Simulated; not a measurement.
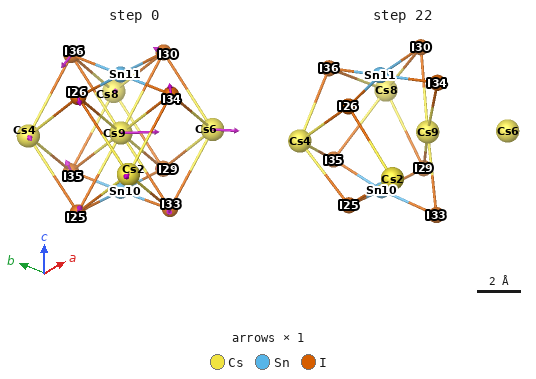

The structure of a defect cell of composition Cs9Sn8I23 before (left) and after (right) a relaxation, at one scale. The purple arrows give the displacements, at their true length.

Style: ball-and-stick. Shown: the atoms within 5.0 Å of the atom that moves most (axes of the cell of the calculation (origin shifted)), from a free direction.

Computed with DFT, PBEsol, PAW, plane waves. Set-up: plane-wave cutoff 420 eV; k-point mesh 1 × 1 × 1; mesh shifted by (0.25, 0.25, 0.25); collinear spin; atoms relaxed in a fixed cell; force threshold 0.03 eV/Å; at most 80 steps.

Question: What changed between the two?

Answer: The atom that moves furthest is Cs9 (1.83 Å along [1 −1 0]). Largest moves by element: Cs 1.83 Å, I 1.03 Å, Sn 0.41 Å. The cell stays as it was. Some distances before and after: Cs6–I30 4.335 → 5.728 Å, Cs9–I36 4.388 → 5.572 Å, Cs6–I29 4.340 → 5.515 Å, Cs9–I35 4.401 → 5.457 Å. Near contacts open, among them: Cs6–I30 (4.33 → 5.73 Å). Bond angles that change, for instance: I30–Cs9–I33 119.7° → 170.0°, I29–Cs9–I34 119.8° → 168.6°, I33–Cs9–I34 89.8° → 124.5°. After 22 geometry steps the energy has fallen by 1.565 eV per cell of the calculation. The largest force component goes from 1.7 to 0.021 eV/Å. The program noted that the starting moments weren't kept. The run took 28 s on 1 × NVIDIA GB200 with 8 threads of Arm Neoverse-V2, peak memory 2.4 GiB.
